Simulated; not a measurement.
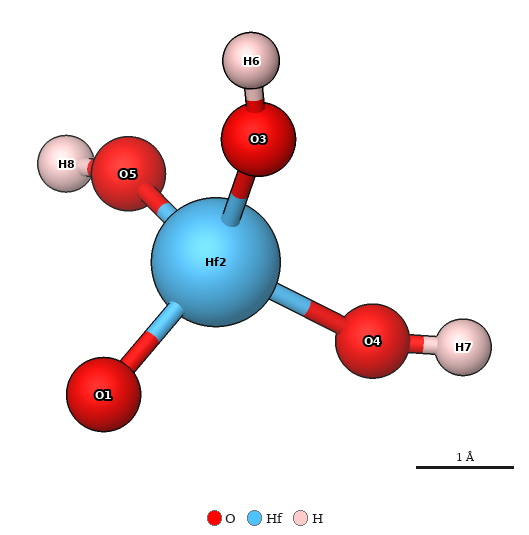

Figure 1. The structure as given in the input (ball-and-stick view, seen at a tilt; atoms are numbered from 1 in the order of the input). Sticks mark near contacts. Bond lengths as drawn: Hf–O 1.93 Å and H–O 0.95 Å.

## Geometry relaxation of HfH$_{3}$O$_{4}$

- system: HfH$_{3}$O$_{4}$, multiplicity 2
- method: wB97X-V/def2-SVP, UKS, core potentials def2-SVP

Figures and captions count atoms from 1; the log counts them from 0 in places.

### What the program printed
```
The last accepted step is kept in runs//last_step.txt (removed where the run ends without a failure and the disk answers)
Functional definition: wB97X-V
  name "wB97X-V"
  parameter omega = 0.3/bohr
  parameter cx = 0.167
  parameter cx1 = 0.603
  parameter cx2 = 1.194
  parameter css0 = 0.556
  parameter css1 = -0.257
  parameter cos0 = 1.219
  parameter cos1 = -1.850
  parameter b = 6.0
  parameter c = 0.01
  exchange = spin_sum(e_x_unif_sr(omega)*poly(b97_u_x, 1 - cx, cx1, cx2)) + cx*exact_x_sr(omega) + exact_x_lr(omega)
  correlation = spin_sum(e_c_pw_same_spin*poly(b97_u_same, css0, css1))
      + integral(e_c_pw_opposite_spin*poly(b97_u_opposite, cos0, cos1)) + vv10(b, c)
1058 factors; integrals over basis functions are off by at most 2.6e-4 eV
272 factors; integrals over basis functions are off by at most 4.8e-6 eV
mean field evaluation 1: about -9526.1920 eV, gradient 5.7e1 eV
mean field evaluation 2: about -9521.7146 eV, gradient 6.9e1 eV
mean field evaluation 4: about -9537.8755 eV, gradient 1.6e0 eV
mean field evaluation 8: about -9537.9204 eV, gradient 1.0e-1 eV
mean field evaluation 16: about -9537.9212 eV, gradient 1.7e-2 eV
mean field evaluation 32: about -9537.9216 eV, gradient 1.1e-5 eV
mean field -9537.92158259 eV, -350.5121531249 hartree, gradient 1.3e-7 eV, S^2 0.753163; 4 other end points of the search recorded, 0 dependent functions left out
the calculation of the forces begins
reference -9537.92157888 eV, -350.5121529884 hartree; 24, 23 occupied and 79, 80 virtual orbitals, 1058 factors
relax step   1: F+E_penalty+E_count = -9537.92158259 eV  Δ(F+E_penalty+E_count) = +0.000e0 eV  max|allowed force component| = 2.428e0 eV/Å  Δτ_max = 0.0000 Å  (199 SCF iters, accepted)
these checks for a lower state are left out or cut short: starts, cluster_reference, orbital_swaps, neighbouring_geometries, increment
1058 factors; integrals over basis functions are off by at most 2.7e-4 eV
272 factors; integrals over basis functions are off by at most 4.6e-6 eV
mean field evaluation 64: about -9538.0392 eV, gradient 1.5e-5 eV
mean field -9538.03918310 eV, -350.5164748637 hartree, gradient 9.2e-8 eV, S^2 0.753295; 0 other end points of the search recorded, 0 dependent functions left out
[... from here on the field's lines of each further geometry are left out, up to the last ...]
relax step   2: F+E_penalty+E_count = -9538.03918310 eV  Δ(F+E_penalty+E_count) = -1.176e-1 eV  max|allowed force component| = 2.638e-1 eV/Å  Δτ_max = 0.0887 Å  (125 SCF iters, accepted)
relax step   3: F+E_penalty+E_count = -9538.04544391 eV  Δ(F+E_penalty+E_count) = -6.261e-3 eV  max|allowed force component| = 1.013e-1 eV/Å  Δτ_max = 0.0230 Å  (121 SCF iters, accepted)
relax step   4: F+E_penalty+E_count = -9538.05717545 eV  Δ(F+E_penalty+E_count) = -1.173e-2 eV  max|allowed force component| = 3.863e-1 eV/Å  Δτ_max = 0.0581 Å  (75 SCF iters, accepted)
relax step   5: F+E_penalty+E_count = -9538.07209456 eV  Δ(F+E_penalty+E_count) = -1.492e-2 eV  max|allowed force component| = 2.436e-1 eV/Å  Δτ_max = 0.1280 Å  (159 SCF iters, accepted)
relax step   6: F+E_penalty+E_count = -9538.06888892 eV  Δ(F+E_penalty+E_count) = +3.206e-3 eV  max|allowed force component| = 1.488e-1 eV/Å  Δτ_max = 0.0949 Å  (126 SCF iters, rejected (line search))
relax step   7: F+E_penalty+E_count = -9538.07837234 eV  Δ(F+E_penalty+E_count) = -6.278e-3 eV  max|allowed force component| = 1.918e-1 eV/Å  Δτ_max = 0.0473 Å  (137 SCF iters, accepted)
relax step   8: F+E_penalty+E_count = -9538.07897642 eV  Δ(F+E_penalty+E_count) = -6.041e-4 eV  max|allowed force component| = 4.604e-2 eV/Å  Δτ_max = 0.0331 Å  (127 SCF iters, accepted)
relax step   9: F+E_penalty+E_count = -9538.07641312 eV  Δ(F+E_penalty+E_count) = +2.563e-3 eV  max|allowed force component| = 9.812e-2 eV/Å  Δτ_max = 0.0524 Å  (135 SCF iters, rejected (line search))
relax step  10: F+E_penalty+E_count = -9538.07912990 eV  Δ(F+E_penalty+E_count) = -1.535e-4 eV  max|allowed force component| = 1.057e-1 eV/Å  Δτ_max = 0.0255 Å  (125 SCF iters, accepted)
relax step  11: F+E_penalty+E_count = -9538.07955471 eV  Δ(F+E_penalty+E_count) = -4.248e-4 eV  max|allowed force component| = 2.269e-2 eV/Å  Δτ_max = 0.0100 Å  (131 SCF iters, accepted)
the calculation of the forces begins
reference -9538.07962352 eV, -350.5179610219 hartree; 24, 23 occupied and 79, 80 virtual orbitals, 1058 factors
relax step  12: F+E_penalty+E_count = -9538.07962722 eV  Δ(F+E_penalty+E_count) = -7.252e-5 eV  max|allowed force component| = 9.575e-3 eV/Å  Δτ_max = 0.0066 Å  (137 SCF iters, accepted)
1058 factors; integrals over basis functions are off by at most 2.7e-4 eV
272 factors; integrals over basis functions are off by at most 4.5e-6 eV
mean field evaluation 256: about -9538.0786 eV, gradient 1.5e-2 eV
```

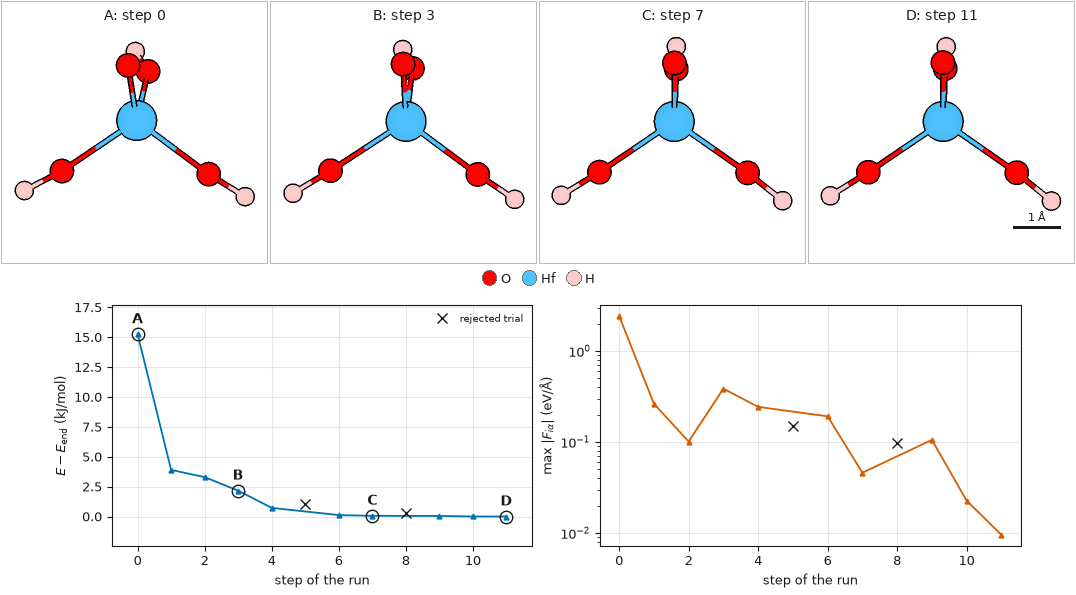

Figure 2. Frames of the relaxation (ball-and-stick view, seen at a tilt) above the curves, on which the letters mark them (the first geometry is step 0 here and step 1 in the log).

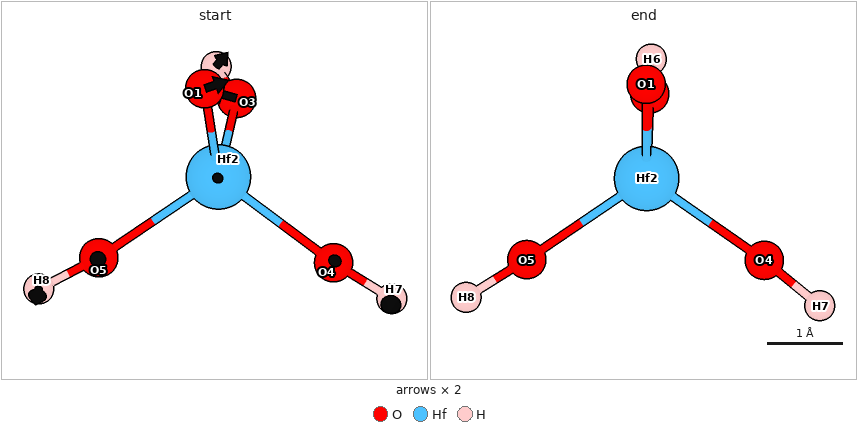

Figure 3. Before (left) and after (right) the relaxation, at one scale (ball-and-stick view, seen at a tilt). The black arrows give the displacements, magnified 2 times. The largest move after the best rigid fit is that of O3, 0.22 Å. By element the largest moves are O 0.22 Å, H 0.21 Å, Hf 0.06 Å. Among the contacts that change: O1–Hf2 1.935 → 2.020 Å, Hf2–O3 1.935 → 1.929 Å, O3–H6 0.951 → 0.956 Å. Among the angles that change: Hf2–O5–H8 155.6° → 176.2°, Hf2–O3–H6 155.6° → 173.3°, Hf2–O4–H7 155.7° → 172.0°. Over 11 geometry steps the energy falls by 15.2 kJ/mol. Largest force component: 2.4 eV/Å at the start, 0.0096 eV/Å at the end. The line search rejected the trial steps at points 5, 8 (counted from 0) and went back. (Atoms are counted from 1 in the order of the input.)

```
mean field -9538.07962722 eV, -350.5179611579 hartree, gradient 1.2e-7 eV, S^2 0.753221; 5 other end points of the search recorded, 0 dependent functions left out
the calculation of the forces begins
reference -9538.07962352 eV, -350.5179610219 hartree; 24, 23 occupied and 79, 80 virtual orbitals, 1058 factors
Total energy: -9538.07962352 eV, -350.5179610219 hartree
Atom 0 at    -0.373754    -0.050452     1.926059 Å, force     0.000199     0.001370    -0.000197 eV/Å
Atom 1 at     0.027101     0.018770    -0.052790 Å, force    -0.004372     0.004794    -0.001368 eV/Å
Atom 2 at     1.859847     0.603355    -0.195843 Å, force    -0.005577    -0.003420     0.006743 eV/Å
Atom 3 at    -0.288862    -1.773447    -0.691234 Å, force     0.000105    -0.004814    -0.001576 eV/Å
Atom 4 at    -1.153639     1.275828    -0.923415 Å, force     0.003527    -0.001751     0.002560 eV/Å
Atom 5 at     2.754946     0.884241    -0.377725 Å, force     0.009575     0.003730    -0.004612 eV/Å
Atom 6 at    -0.414659    -2.614061    -1.128623 Å, force    -0.000495    -0.001353    -0.000701 eV/Å
Atom 7 at    -1.760981     1.911256    -1.297249 Å, force    -0.002961     0.001445    -0.000849 eV/Å
Dipole moment:     0.133595     0.026786    -0.667996 e Å
```

### Trajectory as extended XYZ (Å, eV, eV/Å), 12 frames, from step=1 to step=12
```
8
Properties=species:S:1:pos:R:3:forces:R:3 step=1 energy=-9537.92158
O    -0.4655    0.0932    1.8757   -0.5091   0.0148   2.1370
Hf    0.0000    0.0000    0.0000    0.6791  -0.2446  -2.4280
O     1.8823    0.3866   -0.2259   -0.2375   0.0143   0.2487
O    -0.3733   -1.7781   -0.6654   -0.1226   0.2153   0.3429
O    -1.0436    1.2981   -0.9846    0.0900  -0.0684   0.1317
H     2.6372    0.9286   -0.4272    0.3356   0.1507  -0.1046
H    -0.2136   -2.5620   -1.1793    0.0043  -0.3275  -0.1914
H    -1.7735    1.8890   -1.1341   -0.2398   0.2454  -0.1364
8
Properties=species:S:1:pos:R:3:forces:R:3 step=2 energy=-9538.03918
O    -0.4528    0.0388    1.8955    0.0150  -0.0278  -0.0214
Hf    0.0246   -0.0088   -0.0653    0.0478   0.0228  -0.1076
O     1.9082    0.4356   -0.2151   -0.2638   0.0292   0.0429
O    -0.3970   -1.8075   -0.6556    0.1033   0.1423  -0.0147
O    -1.0452    1.3149   -1.0029    0.0971  -0.1608   0.1716
H     2.6670    0.9868   -0.4022    0.0849  -0.0219  -0.0258
H    -0.2773   -2.6175   -1.1522   -0.0656  -0.0314   0.0356
H    -1.7776    1.9132   -1.1429   -0.0187   0.0477  -0.0806
8
Properties=species:S:1:pos:R:3:forces:R:3 step=3 energy=-9538.04544
O    -0.4456    0.0175    1.9002    0.0156  -0.0085  -0.0430
Hf    0.0275   -0.0067   -0.0638   -0.0053  -0.0248   0.0292
O     1.9029    0.4506   -0.2080   -0.0580   0.0942   0.0061
O    -0.3962   -1.8007   -0.6555    0.0985   0.0209  -0.0734
O    -1.0407    1.3119   -0.9996   -0.0487  -0.0155   0.1013
H     2.6680    0.9909   -0.4075    0.0234  -0.0664  -0.0053
H    -0.2940   -2.6168   -1.1470   -0.0679   0.0013   0.0528
H    -1.7719    1.9087   -1.1596    0.0423  -0.0012  -0.0676
8
Properties=species:S:1:pos:R:3:forces:R:3 step=4 energy=-9538.05717
O    -0.4285   -0.0278    1.9185    0.0167   0.0176  -0.0714
Hf    0.0328    0.0009   -0.0512   -0.0822  -0.0922   0.1786
O     1.8914    0.4961   -0.1829    0.3761   0.2429  -0.1025
O    -0.3799   -1.7818   -0.6663    0.0790  -0.2494  -0.1820
O    -1.0445    1.3074   -0.9772   -0.3863   0.2927  -0.0710
H     2.6855    0.9820   -0.4267   -0.2209  -0.1957   0.0866
H    -0.3393   -2.6172   -1.1390   -0.0562   0.1745   0.1294
H    -1.7674    1.8959   -1.2160    0.2738  -0.1904   0.0323
8
Properties=species:S:1:pos:R:3:forces:R:3 step=5 energy=-9538.07209
O    -0.4097   -0.0472    1.9273    0.0177  -0.0543   0.0518
Hf    0.0275    0.0132   -0.0439    0.0236   0.0745  -0.1968
O     1.8611    0.5901   -0.2210   -0.2436  -0.0880   0.1029
O    -0.2803   -1.7668   -0.7241    0.0015   0.2373   0.2221
O    -1.1347    1.3053   -0.8864    0.1483  -0.1940   0.0906
H     2.7471    0.8948   -0.3868    0.2158   0.0717  -0.0489
H    -0.4073   -2.6301   -1.1040   -0.0210  -0.1995  -0.1300
H    -1.7537    1.8962   -1.3019   -0.1423   0.1523  -0.0917
8
Properties=species:S:1:pos:R:3:forces:R:3 step=6 energy=-9538.06889 accepted=F
O    -0.3433   -0.0885    1.9384   -0.0259   0.0653  -0.1107
Hf    0.0280    0.0122   -0.0486   -0.0264  -0.0044   0.1488
O     1.8501    0.6332   -0.1828    0.0330  -0.0904  -0.0386
O    -0.3462   -1.7814   -0.6574    0.1210   0.0369  -0.0623
O    -1.1237    1.2665   -0.9596   -0.0645   0.0294   0.0551
H     2.7432    0.9094   -0.3827   -0.0057   0.0081   0.0085
H    -0.4147   -2.6020   -1.1426   -0.0324  -0.0441   0.0077
H    -1.7434    1.9061   -1.3054    0.0009  -0.0008  -0.0086
8
Properties=species:S:1:pos:R:3:forces:R:3 step=7 energy=-9538.07837
O    -0.3939   -0.0587    1.9277    0.0296   0.0005  -0.1054
Hf    0.0268    0.0206   -0.0520   -0.0235  -0.0718   0.1918
O     1.8629    0.5927   -0.2014    0.0300   0.0145  -0.0296
O    -0.2959   -1.7750   -0.6802    0.0081   0.0100  -0.0297
O    -1.1454    1.2948   -0.9025   -0.0468   0.0419  -0.0738
H     2.7514    0.8882   -0.3940   -0.0076  -0.0034   0.0115
H    -0.3974   -2.6127   -1.1306   -0.0039   0.0155   0.0169
H    -1.7586    1.9056   -1.3078    0.0143  -0.0072   0.0182
8
Properties=species:S:1:pos:R:3:forces:R:3 step=8 energy=-9538.07898
O    -0.3791   -0.0636    1.9232   -0.0061   0.0097   0.0232
Hf    0.0278    0.0173   -0.0533    0.0085   0.0044  -0.0460
O     1.8597    0.5998   -0.2085    0.0177   0.0048   0.0280
O    -0.2959   -1.7722   -0.6910   -0.0001  -0.0388   0.0086
O    -1.1431    1.2775   -0.9307   -0.0274   0.0264   0.0156
H     2.7516    0.9005   -0.3736    0.0083  -0.0027  -0.0112
H    -0.4153   -2.6198   -1.1163   -0.0002  -0.0023  -0.0112
H    -1.7558    1.9160   -1.2906   -0.0007  -0.0015  -0.0069
8
Properties=species:S:1:pos:R:3:forces:R:3 step=9 energy=-9538.07641 accepted=F
O    -0.3831   -0.0432    1.9314    0.0076  -0.0163   0.0324
Hf    0.0232    0.0221   -0.0440    0.0274  -0.0364   0.0244
O     1.8635    0.5948   -0.1800   -0.0981  -0.0141  -0.0330
O    -0.2858   -1.7749   -0.6828    0.0057   0.0980  -0.0094
O    -1.1677    1.2900   -0.8861    0.0767  -0.0679  -0.0423
H     2.7506    0.8693   -0.4054    0.0243   0.0116   0.0132
H    -0.3962   -2.6030   -1.1475   -0.0075  -0.0118   0.0122
H    -1.7546    1.9004   -1.3265   -0.0362   0.0367   0.0025
8
Properties=species:S:1:pos:R:3:forces:R:3 step=10 energy=-9538.07913
O    -0.3730   -0.0604    1.9283   -0.0001   0.0001   0.0098
Hf    0.0267    0.0202   -0.0501    0.0016   0.0156  -0.0256
O     1.8572    0.6119   -0.2006    0.0960   0.0207  -0.0102
O    -0.2828   -1.7718   -0.6923   -0.0109  -0.0318  -0.0080
O    -1.1599    1.2785   -0.9114   -0.0418   0.0456  -0.0414
H     2.7593    0.8806   -0.3774   -0.1057  -0.0277   0.0169
H    -0.4210   -2.6135   -1.1253    0.0097   0.0346   0.0129
H    -1.7565    1.9100   -1.3121    0.0512  -0.0570   0.0456
8
Properties=species:S:1:pos:R:3:forces:R:3 step=11 energy=-9538.07956
O    -0.3703   -0.0545    1.9280   -0.0009   0.0060  -0.0135
Hf    0.0262    0.0206   -0.0522   -0.0034  -0.0054   0.0227
O     1.8583    0.6065   -0.1956    0.0007  -0.0015   0.0005
O    -0.2869   -1.7724   -0.6895   -0.0023  -0.0074  -0.0096
O    -1.1574    1.2764   -0.9209    0.0044  -0.0008  -0.0013
H     2.7558    0.8798   -0.3775    0.0057   0.0042  -0.0029
H    -0.4155   -2.6114   -1.1294    0.0008   0.0020   0.0026
H    -1.7604    1.9104   -1.3038   -0.0049   0.0029   0.0015
8
Properties=species:S:1:pos:R:3:forces:R:3 step=12 energy=-9538.07963
O    -0.3738   -0.0505    1.9261    0.0002   0.0014  -0.0002
Hf    0.0271    0.0188   -0.0528   -0.0044   0.0048  -0.0014
O     1.8598    0.6034   -0.1958   -0.0056  -0.0034   0.0067
O    -0.2889   -1.7734   -0.6912    0.0001  -0.0048  -0.0016
O    -1.1536    1.2758   -0.9234    0.0035  -0.0018   0.0026
H     2.7549    0.8842   -0.3777    0.0096   0.0037  -0.0046
H    -0.4147   -2.6141   -1.1286   -0.0005  -0.0014  -0.0007
H    -1.7610    1.9113   -1.2972   -0.0030   0.0014  -0.0008
```

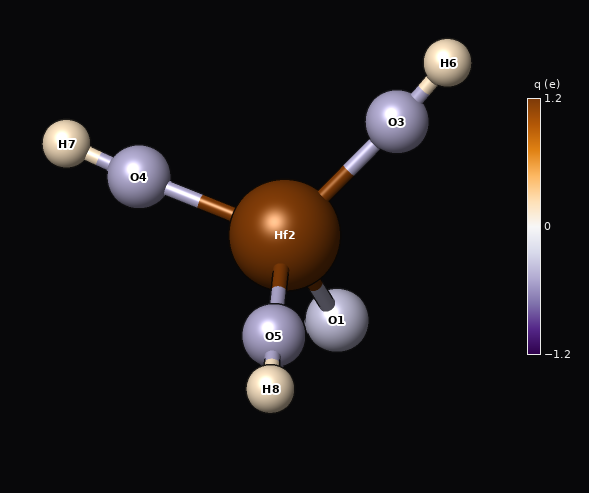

Figure 4. Mulliken charges, as the colour of each atom (ball-and-stick view, seen at a tilt; atoms are numbered from 1 in the order of the input). By element: O −0.47 to −0.35, Hf +1.18 and H +0.19 e.

The run was set up as follows.

### Input
```yaml
crystal:
  periodic: [false, false, false]
  atoms:
    - {symbol: O, position_ang: [-0.465480, 0.093230, 1.875660]}
    - {symbol: Hf, position_ang: [-0.000030, -0.000030, -0.000040]}
    - {symbol: O, position_ang: [1.882280, 0.386640, -0.225910]}
    - {symbol: O, position_ang: [-0.373310, -1.778130, -0.665360]}
    - {symbol: O, position_ang: [-1.043620, 1.298150, -0.984570]}
    - {symbol: H, position_ang: [2.637200, 0.928630, -0.427210]}
    - {symbol: H, position_ang: [-0.213580, -2.562040, -1.179310]}
    - {symbol: H, position_ang: [-1.773460, 1.889040, -1.134080]}
basis:
  gaussian: {orbitals: def2-SVP}
magnetization: {spin_polarized: true, initial_magnetization: 1}
hamiltonian: {xc: {name: wB97X-V}}
relax: {}
```

Run as:
```bash
dft run input.yaml --threads 1 --pin off --max-ram 3480MiB --events-out events.jsonl --progress --plain --runs-dir runs
```

### Results in brief

| quantity | value |
| --- | --- |
| outcome | converged |
| total energy | −350.517961 hartree |
| basis functions | 103 |
| largest force | 0.011 eV/Å |
| ⟨S²⟩ | 0.753 |
| SCF solution under orbital rotations | stable |
| dipole moment | 3.27 D |
| hardware | 1 thread of Arm Neoverse V2, 24 GiB of memory available, shared host |
| wall time | 15 min |
| peak memory | 0.55 GiB |
